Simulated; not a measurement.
# Si3F: a trial structure relaxed, part 2 of 2

Where does Si3F go from the start given, RuBr3 type (P6_3/mcm, No. 193)?

DFT PBE, scalar-relativistic, plane waves, PAW. Earlier steps stand in the parts before.

**4. Full relaxation (candidate A)**

input.yaml reads:

```yaml
crystal:
  lattice:
    - [5.188795328, 0.0, 0.0]
    - [-2.594397664, 4.493628569, 0.0]
    - [0.0, 0.0, 4.7885810758]
  atoms:
    - { symbol: Si, position: [0.4247846963, 0.4247846963, 0.25] }
    - { symbol: Si, position: [0.0, 0.4247846963, 0.75] }
    - { symbol: Si, position: [0.5752153037, 0.0, 0.25] }
    - { symbol: Si, position: [0.5752153037, 0.5752153037, 0.75] }
    - { symbol: Si, position: [0.0, 0.5752153037, 0.25] }
    - { symbol: Si, position: [0.4247846963, 0.0, 0.75] }
    - { symbol: F, position: [0.0, 0.0, 0.0] }
    - { symbol: F, position: [0.0, 0.0, 0.5] }
basis:
  ecutwfc: 420
kpoints:
  mp_grid: { grid: [12, 12, 8] }
hamiltonian:
  xc: pbe
scf:
  occupations: { method: gaussian, width: 0.1 }
output:
  forces: true
  stress: true
  eigenvalues: true
relax:
  adjacent_minimum: "off"
  f_tol: 0.01
  max_steps: 80
  cell: { stress_tol: 0.05 }
```

Launch:

```
> dft run input.yaml --threads 1 --pin off --max-ram 2560MiB --backend cpu --events-out ev --progress --plain --runs-dir out
```

The program printed:

```text
Warning: RAYON_NUM_THREADS=1 ignored (pool sized by the plan → 1); use --threads N
Engine: dft, x86_64-unknown-linux-gnu
Pseudopotentials: kind: paw
Pseudopotential: Si, paw, valence charge 4, recommended cutoff 420 eV (normal), Si.paw
Pseudopotential: F, paw, valence charge 7, recommended cutoff 420 eV (normal), F.paw
Functional definition: PBE
  parameter kappa = 0.804
  parameter beta = 0.06672455060314922
  exchange = pbe_x(kappa = kappa, mu = beta*pi^2/3)
  correlation = pbe_c(beta = beta)
Crystal: 8 atoms, lattice volume = 111.653 Å³
Basis set: ecut = 420 eV, 2159 PW (Γ), exchange–correlation on 72×72×72 points (8 copies of the dense FFT grid, shifted against one another)
Bands: 27, of which v1, the nominal top of the filled ones, is band 19 counted from 1 (18 counted from 0)
Symmetry: 24 space group operations
Space group: P63/mcm (ITA 193), of the structure as read, at distance tolerance 4.8e-5 Å
k-points: 95 of 1152
Non-local potential: Si, projectors of the file, l = 0: 2, l = 1: 2, l = 2: 2
Non-local potential: F, projectors of the file, l = 0: 2, l = 1: 2, l = 2: 1
PAW form: soft (Blöchl's): semilocal exchange-correlation on the pseudo side does not see the compensation charge
PAW one-centre angular grid: Si, 110 points (default); XC on 64 Gauss nodes
PAW one-centre angular grid: F, 110 points (default); XC on 64 Gauss nodes
Initial density: superposition of atomic densities (neutral atoms: chi_scale 0, normalization atom), corrected by the library's trained network
Initial wavefunctions: pseudopotential atomic-orbital guess
Functional: x = pbe(κ = 0.804, μ = 0.2195149727645171), c = pbe(β = 0.06672455060314922)
SCF iter   1: F=—  HF=-5425.973979 eV  |F-HF|=—  |Δ(HF+E_count)|=         —  Δρ=5.17e-3  dr2=4.25e-2  ethr=1.77e-3  ⟨swp⟩=6.4  Hψ=13623  notcnv=0  defer=11
preconditioner: auto → Kerker (q_TF=auto, 2.280 Å⁻¹)  [metal: Δε(μ)=0.022 eV  Ē_g=7.681 eV  σ=0.100 eV  W_gap=0.12  n_scr=20 (ndim 8)  ℏωp=20.5 eV  f_vac=0.000  D(μ)=4.85/eV (n_scr^D=46)]
SCF iter   2: F=—  HF=-5425.971352 eV  |F-HF|=—  |Δ(HF+E_count)|=   2.63e-3  Δρ=2.97e-3  dr2=2.00e-2  ethr=1.12e-4  ⟨swp⟩=1.0  Hψ=3325  notcnv=0  defer=15
SCF iter   3: F=—  HF=-5425.967576 eV  |F-HF|=—  |Δ(HF+E_count)|=   3.78e-3  Δρ=6.40e-4  dr2=8.35e-4  ethr=5.27e-5  ⟨swp⟩=2.7  Hψ=4011  notcnv=0  defer=15
SCF iter   4: F=—  HF=-5425.967481 eV  |F-HF|=—  |Δ(HF+E_count)|=   9.50e-5  Δρ=2.49e-4  dr2=4.64e-5  ethr=2.20e-6  ⟨swp⟩=2.5  Hψ=3564  notcnv=0  defer=15
SCF iter   5: F=—  HF=-5425.967371 eV  |F-HF|=—  |Δ(HF+E_count)|=   1.10e-4  Δρ=3.62e-5  dr2=1.33e-6  ethr=1.22e-7  ⟨swp⟩=2.8  Hψ=4488  notcnv=0  defer=15
SCF iter   6: F=-5425.967371 eV  HF=-5425.967371 eV  |F-HF|=1.25e-8  |Δ(HF+E_count)|=   5.39e-8  Δρ=7.34e-6  dr2=4.91e-8  ethr=2.63e-10  ⟨swp⟩=9.8  Hψ=12574  notcnv=0
SCF 1 converged in 6 iterations: F = -5425.967371 eV  dr2 = 4.91e-8
relax step   1: F+E_penalty+E_count = -5425.96737134 eV  Δ(F+E_penalty+E_count) = +0.000e0 eV  max|allowed force component| = 2.173e-2 eV/Å  Δτ_max = 0.0000 Å  P = +0.163 GPa  Ω = 111.653 Å³  (6 SCF iters, dr2 threshold 1.00e-7 eV, accepted)
Crystal: 8 atoms, lattice volume = 111.703 Å³
Initial density: handed on by an earlier stage of this run
Initial wavefunctions: those handed on with the density
iter 1 solved again at ethr=1.53e-6 eV; its pass at ethr=3.10e-3 eV (dr2=5.80e-4 eV) is discarded
SCF iter   1: F=—  HF=-5425.975611 eV  |F-HF|=—  |Δ(HF+E_count)|=         —  Δρ=7.76e-4  dr2=7.51e-4  ethr=1.53e-6  ⟨swp⟩=2.4  Hψ=14345  notcnv=0
preconditioner: auto → Kerker (q_TF=auto, 2.280 Å⁻¹)  [metal: Δε(μ)=0.008 eV  Ē_g=7.718 eV  σ=0.100 eV  W_gap=0.04  n_scr=20 (ndim 8)  ℏωp=20.5 eV  f_vac=0.000  D(μ)=5.18/eV (n_scr^D=46)]
SCF iter   2: F=—  HF=-5425.975314 eV  |F-HF|=—  |Δ(HF+E_count)|=   2.97e-4  Δρ=4.60e-4  dr2=2.80e-4  ethr=1.53e-6  ⟨swp⟩=1.0  Hψ=2565  notcnv=0
SCF iter   3: F=—  HF=-5425.975212 eV  |F-HF|=—  |Δ(HF+E_count)|=   1.01e-4  Δρ=4.74e-5  dr2=2.58e-6  ethr=7.36e-7  ⟨swp⟩=2.6  Hψ=4100  notcnv=0
iter 4 did not close the SCF: its close was put off for the readings that it lacked (scf_convergence_deferred on its scf_iter line)
SCF iter   4: F=-5425.975212 eV  HF=-5425.975212 eV  |F-HF|=7.58e-8  |Δ(HF+E_count)|=   1.72e-7  Δρ=1.46e-5  dr2=2.11e-7  ethr=6.80e-9  ⟨swp⟩=2.0  Hψ=4096  notcnv=0
iter 5 did not close the SCF: its close was put off for the readings that it lacked (scf_convergence_deferred on its scf_iter line)
SCF iter   5: F=-5425.975212 eV  HF=-5425.975212 eV  |F-HF|=2.95e-8  |Δ(HF+E_count)|=   3.14e-8  Δρ=5.62e-6  dr2=3.91e-8  ethr=5.55e-10  ⟨swp⟩=2.0  Hψ=4041  notcnv=0
SCF iter   6: F=-5425.975212 eV  HF=-5425.975212 eV  |F-HF|=9.30e-10  |Δ(HF+E_count)|=   2.98e-9  Δρ=1.24e-6  dr2=2.43e-9  ethr=1.03e-10  ⟨swp⟩=1.6  Hψ=7626  notcnv=0
SCF 2 converged in 6 iterations: F = -5425.975212 eV  dr2 = 2.43e-9
relax step   2: F+E_penalty+E_count = -5425.97521232 eV  Δ(F+E_penalty+E_count) = -7.841e-3 eV  max|allowed force component| = 2.855e-2 eV/Å  Δτ_max = 0.0054 Å  P = +0.132 GPa  Ω = 111.703 Å³  energy of the carried Pulay correction = -7.587e-5 eV  (6 SCF iters, dr2 threshold 8.00e-7 eV, accepted)
Crystal: 8 atoms, lattice volume = 111.916 Å³
Basis set: ecut = 420 eV, 2183 PW (Γ), exchange–correlation on 72×72×72 points (8 copies of the dense FFT grid, shifted against one another)
iter 1 solved again at ethr=1.09e-5 eV; its pass at ethr=3.10e-3 eV (dr2=4.14e-3 eV) is discarded
SCF iter   1: F=—  HF=-5425.982510 eV  |F-HF|=—  |Δ(HF+E_count)|=         —  Δρ=1.62e-3  dr2=4.54e-3  ethr=1.09e-5  ⟨swp⟩=1.3  Hψ=14664  notcnv=0
preconditioner: auto → Kerker (q_TF=auto, 2.279 Å⁻¹)  [metal: Δε(μ)=0.013 eV  Ē_g=7.692 eV  σ=0.100 eV  W_gap=0.07  n_scr=20 (ndim 8)  ℏωp=20.5 eV  f_vac=0.000  D(μ)=5.09/eV (n_scr^D=46)]
SCF iter   2: F=—  HF=-5425.981691 eV  |F-HF|=—  |Δ(HF+E_count)|=   8.19e-4  Δρ=9.18e-4  dr2=1.69e-3  ethr=1.09e-5  ⟨swp⟩=1.0  Hψ=2565  notcnv=0
SCF iter   3: F=—  HF=-5425.981158 eV  |F-HF|=—  |Δ(HF+E_count)|=   5.33e-4  Δρ=2.34e-4  dr2=1.11e-4  ethr=4.44e-6  ⟨swp⟩=2.1  Hψ=4190  notcnv=0
SCF iter   4: F=—  HF=-5425.981030 eV  |F-HF|=—  |Δ(HF+E_count)|=   1.28e-4  Δρ=9.06e-5  dr2=1.58e-5  ethr=2.92e-7  ⟨swp⟩=2.0  Hψ=3687  notcnv=0
iter 5 did not close the SCF: its close was put off for the readings that it lacked (scf_convergence_deferred on its scf_iter line)
SCF iter   5: F=-5425.981028 eV  HF=-5425.981028 eV  |F-HF|=1.27e-8  |Δ(HF+E_count)|=   2.11e-6  Δρ=1.08e-5  dr2=7.68e-8  ethr=4.15e-8  ⟨swp⟩=2.6  Hψ=4187  notcnv=0
SCF iter   6: F=-5425.981028 eV  HF=-5425.981028 eV  |F-HF|=3.21e-10  |Δ(HF+E_count)|=   2.66e-8  Δρ=2.09e-6  dr2=4.09e-9  ethr=2.02e-10  ⟨swp⟩=1.5  Hψ=7936  notcnv=0
SCF 3 converged in 6 iterations: F = -5425.981028 eV  dr2 = 4.09e-9
relax step   3: F+E_penalty+E_count = -5425.98102835 eV  Δ(F+E_penalty+E_count) = -5.816e-3 eV  max|allowed force component| = 9.381e-3 eV/Å  Δτ_max = 0.0195 Å  P = +0.049 GPa  Ω = 111.916 Å³  energy of the carried Pulay correction = -3.992e-4 eV  (6 SCF iters, dr2 threshold 8.00e-7 eV, accepted)
[... 11 lines left out ...]
relax step   4: F+E_penalty+E_count = -5425.98085758 eV  Δ(F+E_penalty+E_count) = +1.708e-4 eV  max|allowed force component| = 3.449e-3 eV/Å  Δτ_max = 0.0031 Å  P = -0.087 GPa  Ω = 112.052 Å³  energy of the carried Pulay correction = -6.062e-4 eV  (6 SCF iters, dr2 threshold 9.00e-9 eV, accepted)
[... 11 lines left out ...]
relax step   5: F+E_penalty+E_count = -5425.98108302 eV  Δ(F+E_penalty+E_count) = -2.254e-4 eV  max|allowed force component| = 1.003e-3 eV/Å  Δτ_max = 0.0004 Å  P = +0.020 GPa  Ω = 111.925 Å³  energy of the carried Pulay correction = -4.125e-4 eV  (6 SCF iters, dr2 threshold 2.02e-8 eV, accepted)
[... 10 lines left out ...]
relax step   6: F+E_penalty+E_count = -5425.98226557 eV  Δ(F+E_penalty+E_count) = -1.183e-3 eV  max|allowed force component| = 1.118e-3 eV/Å  Δτ_max = 0.0000 Å  P = +0.041 GPa  Ω = 111.925 Å³  stress off target by 1.19e-1 GPa  SCF on the basis re-selected at this cell (its energy is not comparable with the rows above)  (6 SCF iters)
[... 12 lines left out ...]
relax step   7: F+E_penalty+E_count = -5425.98220817 eV  Δ(F+E_penalty+E_count) = +5.741e-5 eV  max|allowed force component| = 5.937e-4 eV/Å  Δτ_max = 0.0011 Å  P = +0.001 GPa  Ω = 111.981 Å³  energy of the carried Pulay correction = -9.467e-5 eV  (6 SCF iters, dr2 threshold 3.52e-8 eV, accepted)
iter 1 solved again at ethr=2.35e-7 eV; its pass at ethr=3.10e-3 eV (dr2=8.92e-5 eV) is discarded
SCF iter   1: F=—  HF=-5425.982426 eV  |F-HF|=—  |Δ(HF+E_count)|=         —  Δρ=8.64e-6  dr2=1.53e-8  ethr=2.35e-7  ⟨swp⟩=3.1  Hψ=20059  notcnv=0
eigensolver tolerance schedule: the retry pair's looser diagonalisation over-reported the residual by 5835.97 of it (diagonalisation noise at 0.79 of the residual, at the tolerance the schedule requests for it); recorded, not acted on — ethr = c·dr2/N_el stays at c = 1.0e-1
preconditioner: auto → Kerker (q_TF=auto, 2.279 Å⁻¹)  [metal: Δε(μ)=0.010 eV  Ē_g=7.681 eV  σ=0.100 eV  W_gap=0.06  n_scr=20 (ndim 8)  ℏωp=20.5 eV  f_vac=0.000  D(μ)=4.96/eV (n_scr^D=46)]
SCF iter   2: F=—  HF=-5425.982317 eV  |F-HF|=—  |Δ(HF+E_count)|=   1.08e-4  Δρ=3.26e-6  dr2=3.49e-9  ethr=4.02e-11  ⟨swp⟩=3.1  Hψ=6012  notcnv=0
SCF iter   3: F=—  HF=-5425.982317 eV  |F-HF|=—  |Δ(HF+E_count)|=   2.90e-9  Δρ=1.76e-6  dr2=9.42e-10  ethr=9.18e-12  ⟨swp⟩=1.1  Hψ=2573  notcnv=0
iter 4 did not close the SCF: its close was put off for the readings that it lacked (scf_convergence_deferred on its scf_iter line)
SCF iter   4: F=-5425.982317 eV  HF=-5425.982317 eV  |F-HF|=2.73e-12  |Δ(HF+E_count)|=   1.45e-9  Δρ=9.75e-8  dr2=5.15e-12  ethr=2.48e-12  ⟨swp⟩=2.1  Hψ=4006  notcnv=0
iter 5 did not close the SCF: its close was put off for the readings that it lacked (scf_convergence_deferred on its scf_iter line)
SCF iter   5: F=-5425.982317 eV  HF=-5425.982317 eV  |F-HF|=9.09e-13  |Δ(HF+E_count)|=  9.09e-13  Δρ=3.02e-8  dr2=8.12e-13  ethr=1.00e-12  ⟨swp⟩=1.0  Hψ=2565  notcnv=0
iter 6 did not close the SCF: its close was put off for the readings that it lacked (scf_convergence_deferred on its scf_iter line)
SCF iter   6: F=-5425.982317 eV  HF=-5425.982317 eV  |F-HF|=9.09e-13  |Δ(HF+E_count)|=  1.82e-12  Δρ=1.33e-8  dr2=8.20e-14  ethr=1.00e-12  ⟨swp⟩=1.0  Hψ=2565  notcnv=0
iter 7 did not close the SCF: its close was put off for the readings that it lacked (scf_convergence_deferred on its scf_iter line)
SCF iter   7: F=-5425.982317 eV  HF=-5425.982317 eV  |F-HF|=9.09e-13  |Δ(HF+E_count)|=  1.82e-12  Δρ=4.12e-9  dr2=9.46e-15  ethr=1.00e-12  ⟨swp⟩=1.0  Hψ=2565  notcnv=0
SCF iter   8: F=-5425.982317 eV  HF=-5425.982317 eV  |F-HF|=0.00e0  |Δ(HF+E_count)|=  9.09e-13  Δρ=4.63e-10  dr2=3.35e-16  ethr=1.00e-12  ⟨swp⟩=1.0  Hψ=5510  notcnv=0
SCF 8 converged in 8 iterations: F = -5425.982317 eV  dr2 = 3.35e-16
relax step   8: F+E_penalty+E_count = -5425.98231736 eV  Δ(F+E_penalty+E_count) = -1.092e-4 eV  max|allowed force component| = 5.924e-4 eV/Å  Δτ_max = 0.0000 Å  P = +0.002 GPa  Ω = 111.981 Å³  stress off target by 7.08e-3 GPa  SCF on the basis re-selected at this cell (its energy is not comparable with the rows above)  (8 SCF iters)
basis re-selected at this cell: Δ(F+E_penalty+E_count) = -1.092e-4 eV, ΔP = +0.001 GPa vs the last step (what re-selecting the basis moved, of the pressure what is left beyond the Pulay correction that the steps carried, after the strain that the cell walked since its last selection, with what the two solves' SCF thresholds leave and, on support functions, any second-order correction that the steps lacked; it is no measure of the basis error at this ecutwfc). This SCF's stress stands 7.08e-3 GPa from its target on what of the cell is left free (relax.cell.stress_tol is 5.00e-2 GPa) and its largest allowed force component is 5.92e-4 eV/Å (relax.f_tol is 1.00e-2 eV/Å): within both
SCF converged after 8 iterations
Free energy (F): -5425.982317 eV
Harris-Foulkes:  -5425.982317 eV  (|F-HF|=0.00e0)
Internal energy: -5425.957499 eV  (E = F + TS)
E sigma→0 (E₀):  -5425.969908 eV
Entropy (-TS):   -0.024818 eV (-3.102 meV/atom)
Fermi energy:    8.447592 eV
--- Per-component energies (eV) ---
  E_band       = 62.433293
  E_kinetic    = 648.812009
  E_local      = -1419.174982  (includes V_loc(G=0)·N_el)
  E_nonlocal   = 299.711563
  E_hartree    = 579.805066
  E_xc         = -490.340192
  E_vxc        = -484.470188  (∫ρ·V_xc dr)
  E_paw        = -3472.658383  (= ΣΔE_a)
  E_vpaw       = -142.059317  (= ΣTr[D̂ρ^β])
  E_aug_tail   = 0.004076  (compensation charges beyond the density's cutoff)
  E_ewald      = -1572.116656
  E_smearing   = -0.024818  (= −TS)
  E_closure    = 0.000000  (closes the sum)
  Σ components = -5425.982317   (vs F -5425.982317, Δ=0.00e0)
--- Forces (eV/Å), atoms counted from 1 ---
  atom   1  Si    -0.00029620    -0.00051303     0.00000000
  atom   2  Si     0.00029620    -0.00051303    -0.00000000
  atom   3  Si     0.00059239     0.00000000    -0.00000000
  atom   4  Si     0.00029620     0.00051303    -0.00000000
  atom   5  Si    -0.00029620     0.00051303     0.00000000
  atom   6  Si    -0.00059239    -0.00000000     0.00000000
  atom   7  F     -0.00000000    -0.00000000     0.00000000
  atom   8  F      0.00000000    -0.00000000     0.00000000
  max |Σ_I F_I| component: 2.78e-17 eV/Å
--- Stress (GPa, compression-positive) ---
        0.006455      -0.000000       0.000000
       -0.000000       0.006455      -0.000000
        0.000000      -0.000000      -0.007082
  P = ⅓ Tr σ = 0.0019 GPa (0.019 kbar)
--- Band table (eV; the first three rows and the last of 95) ---
  k-point 0: bands = ["-14.8047", "-14.0770", "-3.8543", "0.3184", "1.5576", "1.5576", "1.6892", "1.6892", "2.2937", "2.8471", "3.5177", "3.8152", "3.8152", "5.8381", "6.3587", "7.2154", "7.2154", "7.7831", "7.7831", "7.8439", "7.8439", "8.7111", "8.7111", "10.5872", "11.8245", "13.7086", "13.7086"]
  k-point 1: bands = ["-14.7792", "-14.1072", "-3.7661", "-0.0704", "1.6210", "1.6210", "1.7802", "1.7802", "2.3801", "2.7328", "3.6995", "3.6995", "4.2959", "5.6721", "5.9835", "6.1572", "6.1572", "7.8550", "7.8550", "8.6611", "8.6611", "9.0040", "9.0040", "11.1451", "11.9567", "13.9962", "13.9962"]
  k-point 2: bands = ["-14.7059", "-14.1922", "-3.5027", "-0.8806", "1.8063", "1.8063", "2.0494", "2.0494", "2.6384", "2.9217", "3.3955", "3.3955", "5.0128", "5.0128", "5.2012", "5.2264", "5.7289", "7.9326", "7.9326", "8.5346", "8.5346", "10.5829", "10.5829", "12.3153", "12.4747", "13.4411", "14.4120"]
  k-point 94: bands = ["-14.4481", "-14.4481", "-1.2460", "-1.2460", "-1.2460", "-1.2460", "1.8509", "1.8509", "3.8165", "3.8165", "3.8165", "3.8165", "4.3282", "4.3282", "7.9816", "7.9816", "7.9816", "7.9816", "9.3905", "9.3905", "10.2502", "10.2502", "10.2502", "10.2502", "12.5646", "12.5646", "13.8184"]
--- Relaxed structure (6 steps of the walk, 6 accepted, 2 SCFs on fresh bases) ---
  F+E_penalty+E_count = -5425.98231736 eV   max|allowed force component| = 5.924e-4 eV/Å   (the final SCF, on the basis selected at the relaxed cell)
  cell:  # Å, volume = 111.9811 Å³
    - [5.150072634847056, -6.087583402702845e-33, 7.2635938327704405e-34]
    - [-2.575036317423528, 4.460093733112609, 8.825676813003482e-19]
    - [7.022556498449341e-34, 9.40497602739691e-19, 4.875144565001282]
  atoms:
    - { symbol: Si, position: [0.4292773918629323, 0.4292773918629323, 0.25] }
    - { symbol: Si, position: [-7.907605134147074e-20, 0.4292773918629323, 0.75] }
    - { symbol: Si, position: [0.5707226081370677, 4.855668061127189e-19, 0.25] }
    - { symbol: Si, position: [0.5707226081370678, 0.5707226081370678, 0.75] }
    - { symbol: Si, position: [5.548479254747734e-17, 0.5707226081370678, 0.25] }
    - { symbol: Si, position: [0.4292773918629323, 4.855668061127184e-19, 0.75] }
    - { symbol: F, position: [6.407976757030662e-21, 4.855668061127185e-19, -3.7312752670714043e-37] }
    - { symbol: F, position: [6.407976757030602e-21, 4.855668061127185e-19, 0.5] }
```

It took 71 s on 1 thread of Intel Xeon 6975P-C (Granite Rapids), shared host; peak memory 0.56 GiB.

Relaxation path:

| step | E - E(step 1) (eV/cell) | largest force component (eV/Å) | pressure (GPa) | volume (Å³) |
| --- | --- | --- | --- | --- |
| 1 | 0.0000 | 0.0217 | 0.16 | 111.65 |
| 2 | -0.0078 | 0.0286 | 0.13 | 111.70 |
| 3 | -0.0137 | 0.0094 | 0.05 | 111.92 |
| 4 | -0.0135 | 0.0034 | -0.09 | 112.05 |
| 5 | -0.0137 | 0.0010 | 0.02 | 111.92 |
| 6 | -0.0149 | 0.0011 | 0.04 | 111.92 |
| 7 | -0.0148 | 0.0006 | 0.00 | 111.98 |
| 8 | -0.0149 | 0.0006 | 0.00 | 111.98 |

Step 1 is the start. Steps 6, 8 each repeat the geometry before them on a plane-wave basis chosen anew, so the energy can jump there without any move.

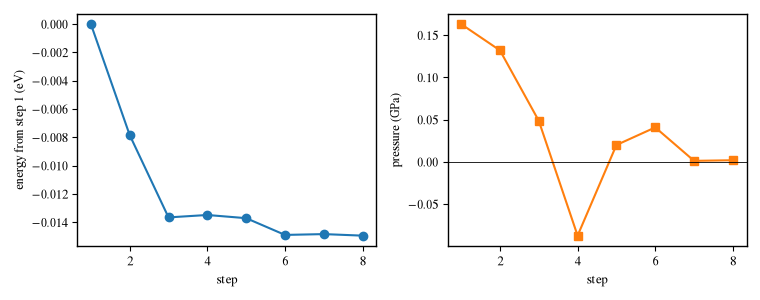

Energy and pressure along the relaxation.

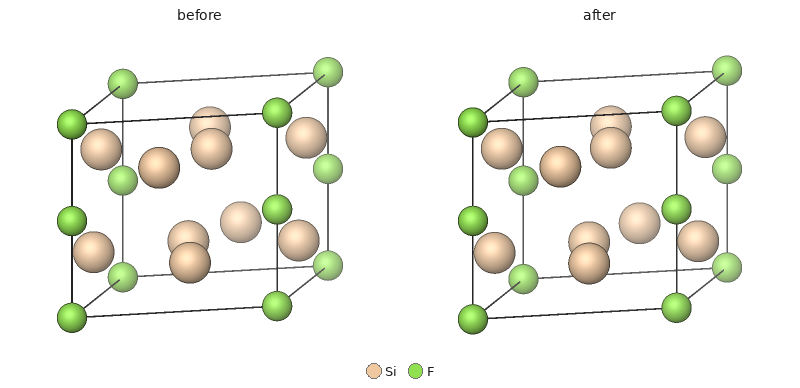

Before and after, at one scale.

|  | before | after | change |
| --- | --- | --- | --- |
| a (Å) | 5.189 | 5.150 | -0.7 % |
| b (Å) | 5.189 | 5.150 | -0.7 % |
| c (Å) | 4.789 | 4.875 | +1.8 % |
| volume (Å³/atom) | 13.96 | 14.00 | +0.3 % |
| shortest distance (Å) | 2.394 | 2.438 | +1.8 % |
| space group (0.01 Å) | P6_3/mcm | P6_3/mcm | same |

The run keeps the 24 symmetry operations of the start, so it could not have lowered the symmetry.

**5. Results**

This closing draws on all 2 parts.

Formation energies count from the elements, computed with the same settings in runs not shown here.

Rows marked E are candidates relaxed earlier by the same steps.

```
candidate                              start  space group at the end  atoms  volume (Å³/atom)  energy above the lowest (meV/atom)  gap on the mesh (eV)  formation energy (eV/atom)
        A     RuBr3 type (P6_3/mcm, No. 193)                P6_3/mcm      8             14.00                                 0.0                  0.00                      +0.009
       E1  anti-LaBr3 type (P6_3/m, No. 176)                P6_3/mmc      8             14.21                                 0.5                  0.00                      +0.010
       E2    anti-ReO3 type (Pm-3m, No. 221)                   Pm-3m      4             21.45                               840.5                  0.00                      +0.850
```

In words: A and E1 end within 0.5 meV/atom of each other, too close to rank at this accuracy. Other structures, not tried here, may lie lower. Its formation energy is near zero. Spin polarisation is off in the runs that give these values; a magnetic solution could lie lower.
